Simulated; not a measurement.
A series of calculations on SnH$_{4}$O

### Relaxation

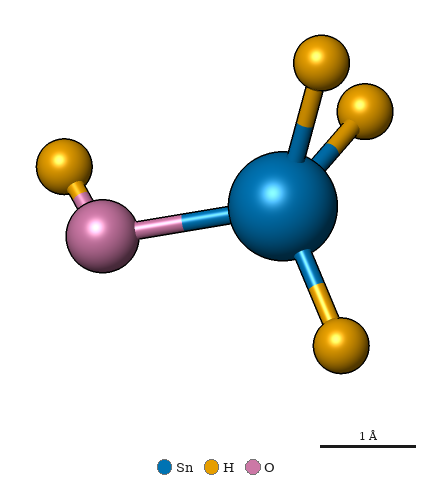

This is the input geometry for a relaxation of SnH₄O. Style: ball-and-stick. Shown at a tilt.

The run was meant to prepare an end point of a later path (reaction) calculation, from a guessed geometry; whether the relaxed structure still is that end point isn't judged here.

Theory: RKS PBE0/def2-mTZVP.

The input:
```yaml
crystal:
  periodic: [false, false, false]
  atoms:
    - { symbol: Sn, position_ang: [0.081763, 0.086888, 0.110905] }
    - { symbol: H, position_ang: [0.669693, 0.029004, 1.720409] }
    - { symbol: H, position_ang: [1.769673, -0.213028, 0.151722] }
    - { symbol: H, position_ang: [-0.582562, 1.486432, -0.552819] }
    - { symbol: O, position_ang: [-1.098852, -1.405444, -0.420236] }
    - { symbol: H, position_ang: [-0.901714, -2.228453, 0.04092] }
basis:
  gaussian: { orbitals: def2-mTZVP }
hamiltonian:
  xc: pbe0
relax:
  f_tol: 0.03
  max_steps: 50
output:
  orbitals: {}
```

Launched with:
```bash
dft run input.yaml --threads 1 --pin off --max-ram 2048MiB --backend cpu --events-out ev --progress --plain --runs-dir out
```

**Where does the relaxation end?**

The largest moves after the best rigid fit, 0.51 Å, are those of H2 and H3. Largest moves by element: H 0.51 Å, Sn 0.19 Å, O 0.11 Å. Some distances before and after: Sn1–H4 1.685 → 1.702 Å, Sn1–O5 1.976 → 1.984 Å. Among the angles between lasting bonds that change: H2–Sn1–H3 68.5° → 110.7°, H3–Sn1–H4 122.9° → 112.3°, H2–Sn1–H4 122.2° → 112.5°. The energy falls by 93.1 kJ/mol in 4 geometry steps. Largest force component: 1.8 eV/Å at the start, 0.019 eV/Å at the end.

The structure at the end:

```xyz
6

Sn    0.2184    0.0601    0.2394
H     0.2229    0.1344    1.9515
H     1.7866   -0.2917   -0.3548
H    -0.4444    1.4576   -0.4713
O    -1.0287   -1.3701   -0.3400
H    -0.8169   -2.2350    0.0261
```

After the run, drawn alike:

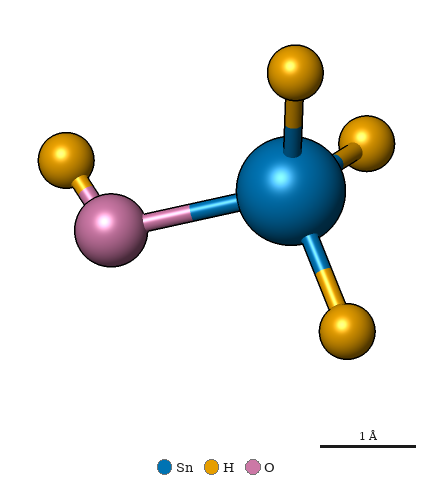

### Relaxation

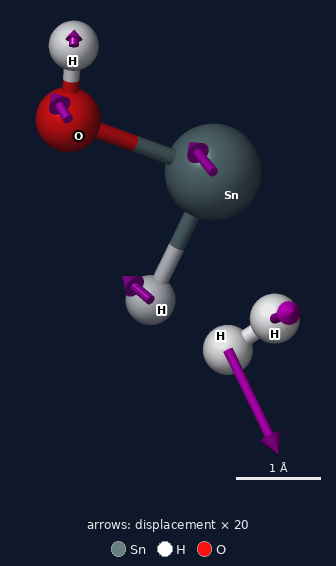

This is a relaxation of SnH₄O. The starting structure is drawn; purple arrows show the displacements, magnified 20 times. The two geometries are superimposed by the best rigid fit.

The picture is a ball-and-stick view, seen from a free direction.

The run was meant to prepare an end point of a later path (reaction) calculation, from a guessed geometry; whether the relaxed structure still is that end point isn't judged here.

Theory: RKS PBE0/def2-mTZVP.

Input file:
```yaml
crystal:
  periodic: [false, false, false]
  atoms:
    - { symbol: Sn, position_ang: [-1.057505, 0.154398, 0.506018] }
    - { symbol: H, position_ang: [1.733803, 0.04021, 1.42287] }
    - { symbol: H, position_ang: [1.873635, 0.178908, 0.740587] }
    - { symbol: H, position_ang: [-0.252257, 1.117835, -0.758569] }
    - { symbol: O, position_ang: [-0.978531, -1.484785, -0.642128] }
    - { symbol: H, position_ang: [-1.381145, -2.251165, -0.217878] }
basis:
  gaussian: { orbitals: def2-mTZVP }
hamiltonian:
  xc: pbe0
relax:
  f_tol: 0.03
  max_steps: 50
```

Run as
```bash
dft run input.yaml --threads 1 --pin off --max-ram 2048MiB --backend cpu --events-out ev --progress --plain --runs-dir out
```

### Atoms of which element are displaced furthest, and by how much?

Hydrogen: up to 0.070 Å, against 0.034 Å for tin.

### What did the optimiser do to the structure, and how much energy did it gain?

Over 4 accepted moves (5 points after the start) the energy falls by 2.72 kJ/mol. The largest force component goes from 1.4 to 0.008 eV/Å. The line search rejected the trial step at point 2 of the run, counted from 0. H3 moves most after the best rigid fit: 0.070 Å. Largest moves by element: H 0.070 Å, Sn 0.034 Å, O 0.025 Å. Some distances before and after: H2–H3 0.710 → 0.748 Å.

Limits of the set-up: the start holds two separate molecules, 2.8 Å apart at their closest, whose relative position is a soft coordinate and is computed without a dispersion correction.

### Path

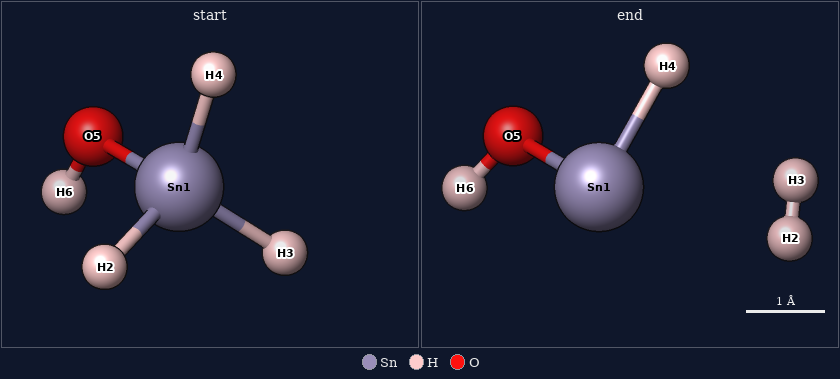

The two relaxed end points of a path for SnH4O. Style: ball-and-stick. Shown from a free direction.

All numbers below come from RKS PBE0/def2-mTZVP.

Settings: 5 movable images; climbing image; force threshold 0.03 eV/Å; iteration limit 60.

Start:
```xyz
6

Sn    0.2179    0.0602    0.2401
H     0.2217    0.1320    1.9524
H     1.7867   -0.2890   -0.3540
H    -0.4461    1.4582   -0.4686
O    -1.0274   -1.3704   -0.3420
H    -0.8148   -2.2356    0.0230
```

End:
```xyz
6

Sn   -1.1010    0.1389    0.4674
H     1.7479    0.0807    1.4522
H     1.9070    0.2831    0.7499
H    -0.2992    1.0797   -0.8184
O    -0.9704   -1.5322   -0.6273
H    -1.3463   -2.2948   -0.1729
```

**Predict the minimum-energy path and its barrier.**

The energy climbs by 55.2 kcal/mol to image 3 and then falls by 47.7 kcal/mol, so the end point sits at +7.5 kcal/mol. Breaking: Sn1–H2 (1.71 → 1.73 at the top → 3.01 Å), Sn1–H3 (1.71 → 1.94 at the top → 3.02 Å). Forming: H2–H3 (2.82 → 1.47 at the top → 0.75 Å). The band is converged. At the top, the vibrational analysis gives one imaginary mode (1275i cm⁻¹), as a transition state must have.

Energies of the converged images:

```tsv
image	path (Å)	E (kcal/mol)
0	0.00	0.0
1	0.88	2.6
2	1.77	10.3
3	2.65	55.2
4	3.19	20.7
5	3.73	8.0
6	4.27	7.5
```

The geometry at the top of the path:

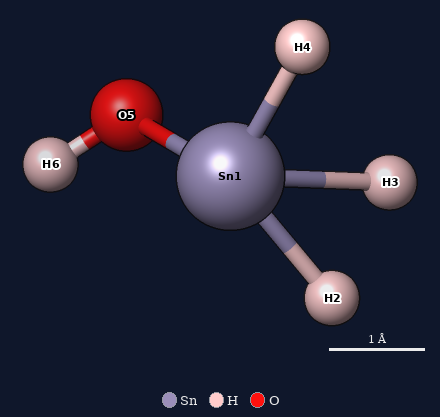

The run took 3.9 min on 1 thread of Intel(R) Xeon(R) 6975P-C (Granite Rapids) (shared host), peak memory 0.15 GiB.
